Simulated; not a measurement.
## Geometry relaxation, with input and output: Ge (part 1 of 2)

- system: Ge (slab, 4 atoms in the cell)
- method: DFT PBE+D3(BJ), scalar-relativistic, plane waves, PAW, PAW set soft_1, no spin polarisation

The input holds or restrains some coordinates. Forces given for the steps count only the free coordinates. Figures and captions count atoms from 1; the log counts them from 0 in places.

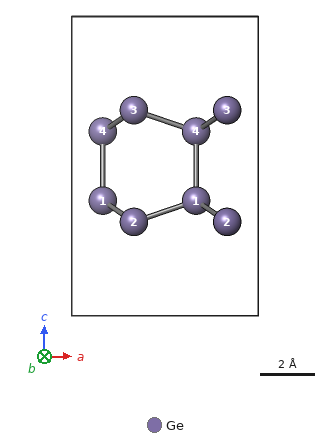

**Figure 1.** The input geometry (ball-and-stick view of the 2 × 1 repeat of the cell, with the vacuum cut short, along the b axis; atoms are numbered from 1 in the order of the input). An atom can appear more than once, as a periodic image. Near neighbours in the periodic cell (some may lie outside the picture): Ge has 4 Ge at 2.45 to 2.73 Å; Ge has 3 Ge at 2.45 Å.

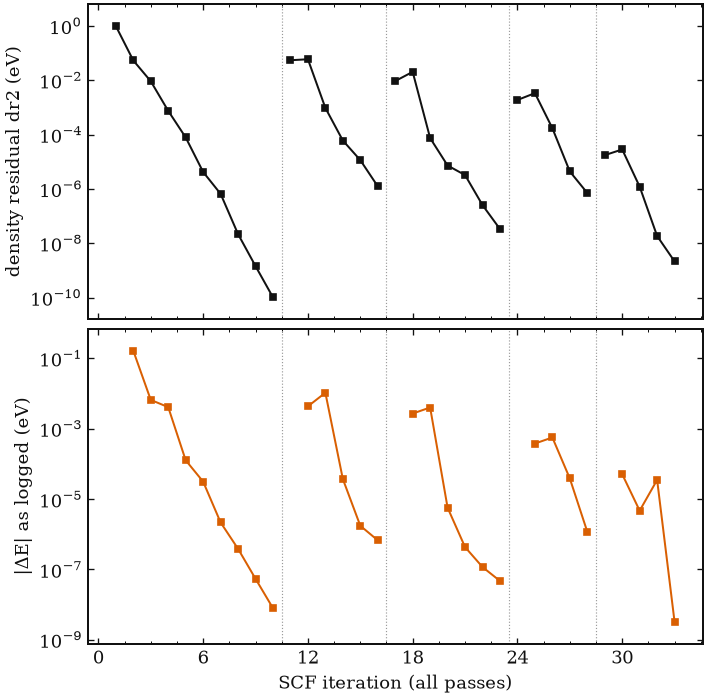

**Figure 2.** Convergence of the self-consistent field: density residual dr2 and size of the energy change against the SCF iteration. The dotted lines part the SCF passes of the relaxation: geometry steps, rejected trials and re-solves on a re-selected basis. The 5 passes take 5 to 10 iterations each, 33 in all.

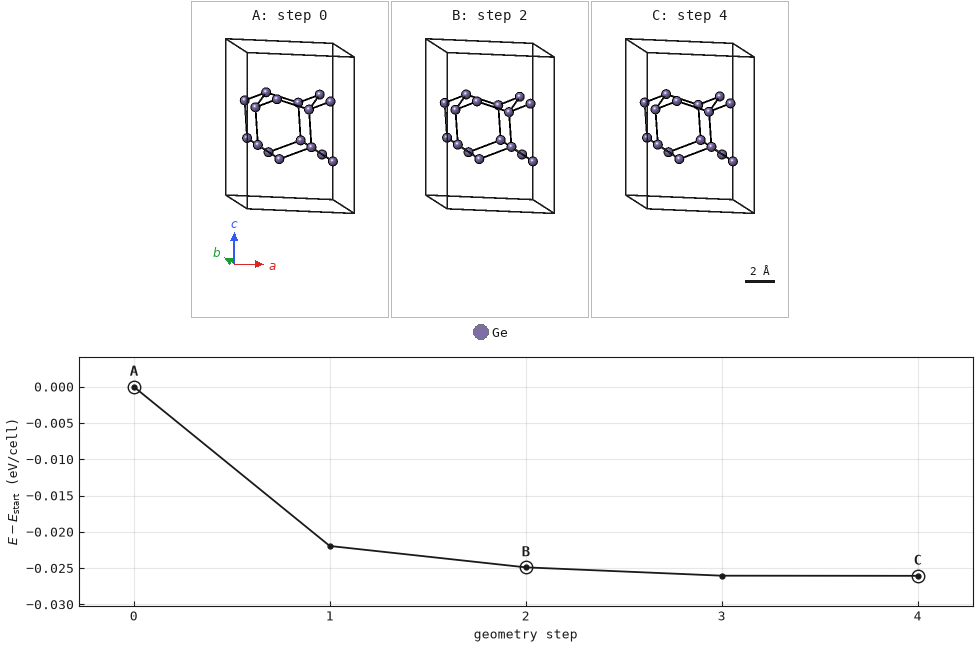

**Figure 3.** Frames of the restrained relaxation (ball-and-stick view of the 2 × 2 repeat of the cell, with the vacuum cut short, seen slightly off an axis) above the curves, on which the letters mark them (the first geometry is step 0 here and step 1 in the log).

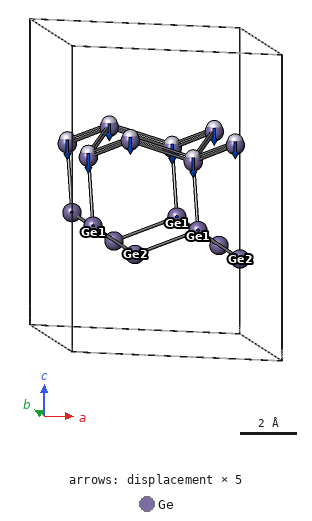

**Figure 4.** Start (faint) and end (solid) with the displacements as blue arrows, magnified 5 times (ball-and-stick view of the 2 × 2 repeat of the cell, with the vacuum cut short, seen slightly off an axis). Over 4 geometry steps the energy falls by 26.1 meV per cell of the calculation. Largest force component: 0.2 eV/Å at the start, 0.00036 eV/Å at the end. The largest move is that of Ge4, 0.15 Å. The cell stays as it was. Among the contacts that change: Ge1–Ge4 2.734 → 2.566 Å, Ge1–Ge2 2.455 → 2.462 Å. (Atoms are counted from 1 in the order of the input.)

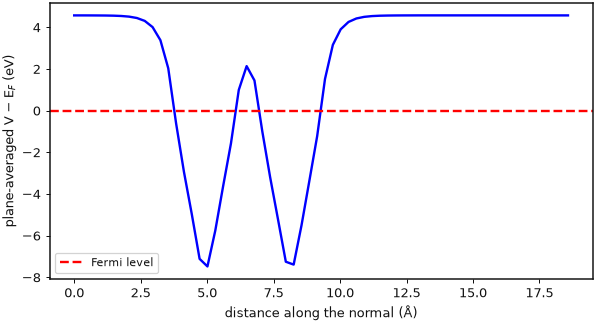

**Figure 5.** Plane average of the electrostatic potential energy of an electron across the cell, from the Fermi level. The vacuum level lies 4.58 eV above the Fermi level.

The input and output of the run follow.

Input file
```yaml
crystal:
  lattice:
    - [4.022689546, 0.0, 0.0]
    - [-2.011344773, 3.4837513384, 0.0]
    - [0.0, 0.0, 18.8685220369]
  atoms:
    - { symbol: Ge, position: [0.3333333333, 0.6666666667, 0.2805815469] }
    - { symbol: Ge, position: [0.6666666667, 0.3333333333, 0.2384924474] }
    - { symbol: Ge, position: [0.6666666667, 0.5555555556, 0.4595954053] }
    - { symbol: Ge, position: [0.3333333333, 0.8888888889, 0.4174882534] }
basis:
  ecutwfc: 420
kpoints:
  mp_grid: { grid: [9, 9, 1] }
hamiltonian:
  xc: pbe
  pseudopotentials: { kind: paw, paw: { folder: soft_1 } }
  dispersion: d3bj
scf:
  occupations: { method: gaussian, width: 0.1 }
output:
  forces: true
  eigenvalues: true
relax:
  adjacent_minimum: "off"
  f_tol: 0.003
  max_steps: 20
  constraints: [{ site: 1 }, { sites: [0, 2, 3], fix: xy }]
efield:
  axis: 3
  dipole_correction: true
  ramp_width: 0.04
```

Launch command:
```bash
dft run input.yaml --threads 1 --pin off --max-ram 3072MiB --backend cpu --events-out ev --progress --plain --runs-dir out
```

Output
```
Engine: dft, aarch64-unknown-linux-gnu
Pseudopotentials: kind: paw
Pseudopotential: Ge, paw, valence charge 14, recommended cutoff 420 eV (normal), [file]
Functional definition: PBE
  parameter kappa = 0.804
  parameter beta = 0.06672455060314922
  exchange = pbe_x(kappa = kappa, mu = beta*pi^2/3)
  correlation = pbe_c(beta = beta)
Crystal: 4 atoms, lattice volume = 264.424 Å³
Basis set: ecut = 420 eV, 5223 PW (Γ), exchange–correlation on 54×54×256 points (8 copies of the dense FFT grid, shifted against one another)
Bands: 34, of which v1, the nominal top of the filled ones, is band 28 counted from 1 (27 counted from 0)
Symmetry: 1 space group operations
Space group: P1 (ITA 1), of the structure as read, at distance tolerance 6.4e-5 Å
k-points: 41 of 81 (time reversal used)
Non-local potential: Ge, projectors of the file, l = 0: 2, l = 1: 2, l = 2: 3, l = 3: 1
PAW form: soft (Blöchl's): semilocal exchange-correlation on the pseudo side does not see the compensation charge
PAW one-centre angular grid: Ge, 590 points (default); XC on 64 Gauss nodes
Initial density: superposition of atomic densities (neutral atoms: chi_scale 0, normalization atom)
Initial wavefunctions: pseudopotential atomic-orbital guess
Functional: x = pbe(κ = 0.804, μ = 0.2195149727645171), c = pbe(β = 0.06672455060314922)
iter 1 solved again at ethr=1.76e-3 eV; its pass at ethr=3.10e-3 eV (dr2=9.83e-1 eV) is discarded
SCF iter   1: F=—  HF=-17179.364560 eV  |F-HF|=—  |Δ(HF+E_count)|=         —  Δρ=1.79e-2  dr2=9.91e-1  ethr=1.76e-3  p=-0.000 e·Å  D=-5.40e-7 V/Å  ΔV_dip=0.00 eV  dr2_dipole=1.28e-7  V_vac-E_F(+/−)=5.84/5.84 eV  ⟨swp⟩=1.0  Hψ=7693  notcnv=0
efield: sawtooth ramp at fractional position 0.8290 (placed from the atoms, in the widest stretch of the axis that holds none; the zero of the levels goes with the place), width 0.0400; the density the first Hamiltonian is built on has a dipole p = -0.000 e·Å; the dipole correction subtracts the counter field D = -5.40e-7 V/Å, which shifts the + side's vacuum level by +0.00 eV against the − side's; the planar-averaged density in the ramp window peaks in size at 3.6e-7 e/Å³
preconditioner: auto → LDOS  [insulator: Δε(μ)=0.241 eV  Ē_g=21.972 eV  σ=0.100 eV  W_gap=0.76  n_scr=54 (ndim 8)  ℏωp=17.1 eV  f_vac=0.585  D(μ)=1.03/eV (n_scr^D=4)  ε∞_Penn≈1.6  β→1.0]
SCF iter   2: F=—  HF=-17179.200597 eV  |F-HF|=—  |Δ(HF+E_count)|=   1.64e-1  Δρ=4.28e-3  dr2=5.36e-2  ethr=1.76e-3  p=-0.000 e·Å  D=-4.80e-5 V/Å  ΔV_dip=0.00 eV  dr2_dipole=3.10e-6  V_vac-E_F(+/−)=4.67/4.67 eV  ⟨swp⟩=3.8  Hψ=2825  notcnv=0  defer=20
SCF iter   3: F=—  HF=-17179.194033 eV  |F-HF|=—  |Δ(HF+E_count)|=   6.56e-3  Δρ=1.49e-3  dr2=9.20e-3  ethr=9.57e-5  p=-0.000 e·Å  D=-1.52e-4 V/Å  ΔV_dip=0.00 eV  dr2_dipole=1.25e-5  V_vac-E_F(+/−)=4.71/4.71 eV  ⟨swp⟩=2.0  Hψ=2926  notcnv=0  defer=50
SCF iter   4: F=—  HF=-17179.189944 eV  |F-HF|=—  |Δ(HF+E_count)|=   4.09e-3  Δρ=3.10e-4  dr2=7.48e-4  ethr=1.64e-5  p=0.000 e·Å  D=5.90e-5 V/Å  ΔV_dip=-0.00 eV  dr2_dipole=1.08e-6  V_vac-E_F(+/−)=4.69/4.69 eV  ⟨swp⟩=2.0  Hψ=2493  notcnv=0  defer=50
SCF iter   5: F=—  HF=-17179.189818 eV  |F-HF|=—  |Δ(HF+E_count)|=   1.26e-4  Δρ=1.13e-4  dr2=7.87e-5  ethr=1.34e-6  p=-0.000 e·Å  D=-2.09e-5 V/Å  ΔV_dip=0.00 eV  dr2_dipole=2.30e-8  V_vac-E_F(+/−)=4.67/4.67 eV  ⟨swp⟩=2.0  Hψ=2495  notcnv=0  defer=50
SCF iter   6: F=—  HF=-17179.189787 eV  |F-HF|=—  |Δ(HF+E_count)|=   3.11e-5  Δρ=3.82e-5  dr2=4.20e-6  ethr=1.41e-7  p=-0.000 e·Å  D=-3.06e-5 V/Å  ΔV_dip=0.00 eV  dr2_dipole=5.90e-8  V_vac-E_F(+/−)=4.66/4.66 eV  ⟨swp⟩=2.8  Hψ=2342  notcnv=0  defer=50
SCF iter   7: F=—  HF=-17179.189789 eV  |F-HF|=—  |Δ(HF+E_count)|=   2.15e-6  Δρ=1.13e-5  dr2=6.59e-7  ethr=7.49e-9  p=-0.000 e·Å  D=-1.22e-5 V/Å  ΔV_dip=0.00 eV  dr2_dipole=4.76e-9  V_vac-E_F(+/−)=4.66/4.66 eV  ⟨swp⟩=2.0  Hψ=2493  notcnv=0  defer=50
iter 8 did not close the SCF: its close was put off until two iterations running show no level that it waits for move by more than its bar (scf_convergence_deferred on its scf_iter line)
SCF iter   8: F=-17179.189789 eV  HF=-17179.189789 eV  |F-HF|=5.51e-8  |Δ(HF+E_count)|=   3.82e-7  Δρ=2.75e-6  dr2=2.17e-8  ethr=4.02e-10  p=-0.000 e·Å  D=-1.63e-5 V/Å  ΔV_dip=0.00 eV  dr2_dipole=6.44e-11  V_vac-E_F(+/−)=4.66/4.66 eV  ⟨swp⟩=12.2  Hψ=6249  notcnv=0
iter 9 did not close the SCF: its close was put off until two iterations running show no level that it waits for move by more than its bar (scf_convergence_deferred on its scf_iter line)
SCF iter   9: F=-17179.189790 eV  HF=-17179.189789 eV  |F-HF|=8.25e-9  |Δ(HF+E_count)|=   5.38e-8  Δρ=6.78e-7  dr2=1.44e-9  ethr=3.88e-11  p=-0.000 e·Å  D=-1.54e-5 V/Å  ΔV_dip=0.00 eV  dr2_dipole=4.50e-12  V_vac-E_F(+/−)=4.66/4.66 eV  ⟨swp⟩=3.4  Hψ=4628  notcnv=0
SCF iter  10: F=-17179.189790 eV  HF=-17179.189789 eV  |F-HF|=8.91e-10  |Δ(HF+E_count)|=   7.83e-9  Δρ=1.94e-7  dr2=1.02e-10  ethr=2.57e-12  p=-0.000 e·Å  D=-1.54e-5 V/Å  ΔV_dip=0.00 eV  dr2_dipole=1.63e-13  V_vac-E_F(+/−)=4.66/4.66 eV  ⟨swp⟩=1.8  Hψ=4409  notcnv=0
SCF 1 converged in 10 iterations: F = -17179.189790 eV  dr2 = 1.02e-10
  greatest PAW one-centre occupation: 0.998 electrons in one spin orbital (limit 2), on the Ge atom at site 2 (counted from 0), in its partial waves of l = 2
relax step   1: F+E_penalty+E_count = -17179.18978950 eV  Δ(F+E_penalty+E_count) = +0.000e0 eV  max|allowed force component| = 2.035e-1 eV/Å  Δτ_max = 0.0000 Å  (10 SCF iters, dr2 threshold 2.25e-7 eV, accepted)
Initial density: handed on by an earlier stage of this run
Initial wavefunctions: those handed on with the density
iter 1 solved again at ethr=9.29e-5 eV; its pass at ethr=3.10e-3 eV (dr2=5.20e-2 eV) is discarded
SCF iter   1: F=—  HF=-17179.217943 eV  |F-HF|=—  |Δ(HF+E_count)|=         —  Δρ=4.63e-3  dr2=5.46e-2  ethr=9.29e-5  p=-0.000 e·Å  D=-1.31e-5 V/Å  ΔV_dip=0.00 eV  dr2_dipole=5.51e-3  V_vac-E_F(+/−)=4.58/4.58 eV  ⟨swp⟩=1.0  Hψ=5403  notcnv=0  defer=43
efield: sawtooth ramp at fractional position 0.8290 (handed on by an earlier solve), width 0.0400; the density the first Hamiltonian is built on has a dipole p = -0.000 e·Å; the dipole correction subtracts the counter field D = -1.31e-5 V/Å, which shifts the + side's vacuum level by +0.00 eV against the − side's; the planar-averaged density in the ramp window peaks in size at 1.4e-6 e/Å³
preconditioner: auto → LDOS  [metal: Δε(μ)=0.088 eV  Ē_g=22.028 eV  σ=0.100 eV  W_gap=0.40  n_scr=54 (ndim 8)  ℏωp=17.1 eV  f_vac=0.607  D(μ)=0.85/eV (n_scr^D=4)  β→1.0]
SCF iter   2: F=—  HF=-17179.222251 eV  |F-HF|=—  |Δ(HF+E_count)|=   4.31e-3  Δρ=2.24e-3  dr2=5.94e-2  ethr=9.29e-5  p=0.011 e·Å  D=7.32e-3 V/Å  ΔV_dip=-0.14 eV  dr2_dipole=9.99e-3  V_vac-E_F(+/−)=4.46/4.60 eV  ⟨swp⟩=2.6  Hψ=2752  notcnv=0  defer=43
SCF iter   3: F=—  HF=-17179.211775 eV  |F-HF|=—  |Δ(HF+E_count)|=   1.05e-2  Δρ=4.05e-4  dr2=9.61e-4  ethr=9.29e-5  p=0.000 e·Å  D=9.29e-5 V/Å  ΔV_dip=-0.00 eV  dr2_dipole=7.38e-5  V_vac-E_F(+/−)=4.59/4.59 eV  ⟨swp⟩=2.0  Hψ=1780  notcnv=0  defer=43
SCF iter   4: F=—  HF=-17179.211738 eV  |F-HF|=—  |Δ(HF+E_count)|=   3.70e-5  Δρ=8.99e-5  dr2=6.06e-5  ethr=1.72e-6  p=0.000 e·Å  D=1.93e-5 V/Å  ΔV_dip=-0.00 eV  dr2_dipole=1.76e-5  V_vac-E_F(+/−)=4.59/4.59 eV  ⟨swp⟩=3.0  Hψ=2553  notcnv=0  defer=49
SCF iter   5: F=—  HF=-17179.211736 eV  |F-HF|=—  |Δ(HF+E_count)|=   1.73e-6  Δρ=3.29e-5  dr2=1.15e-5  ethr=1.08e-7  p=0.000 e·Å  D=3.05e-4 V/Å  ΔV_dip=-0.01 eV  dr2_dipole=3.43e-6  V_vac-E_F(+/−)=4.59/4.59 eV  ⟨swp⟩=2.2  Hψ=2179  notcnv=0  defer=49
SCF iter   6: F=-17179.211735 eV  HF=-17179.211736 eV  |F-HF|=9.55e-7  |Δ(HF+E_count)|=   6.68e-7  Δρ=1.55e-5  dr2=1.25e-6  ethr=4.62e-9  p=0.000 e·Å  D=1.93e-4 V/Å  ΔV_dip=-0.00 eV  dr2_dipole=1.80e-7  V_vac-E_F(+/−)=4.59/4.59 eV  ⟨swp⟩=10.9  Hψ=5553  notcnv=0
SCF 2 converged in 6 iterations: F = -17179.211735 eV  dr2 = 1.25e-6
  greatest PAW one-centre occupation: 0.998 electrons in one spin orbital (limit 2), on the Ge atom at site 1 (counted from 0), in its partial waves of l = 2
relax step   2: F+E_penalty+E_count = -17179.21173472 eV  Δ(F+E_penalty+E_count) = -2.195e-2 eV  max|allowed force component| = 1.570e-1 eV/Å  Δτ_max = 0.1331 Å  (6 SCF iters, dr2 threshold 2.59e-6 eV, accepted)
```

Time and hardware: a run of the PBE+D3(BJ) relaxation behind this (4 atoms in its input) needed 2.8 min of wall time on one thread of Arm Neoverse V2, with a peak memory of 0.57 GiB. The host was shared with other jobs. The program was a development build.
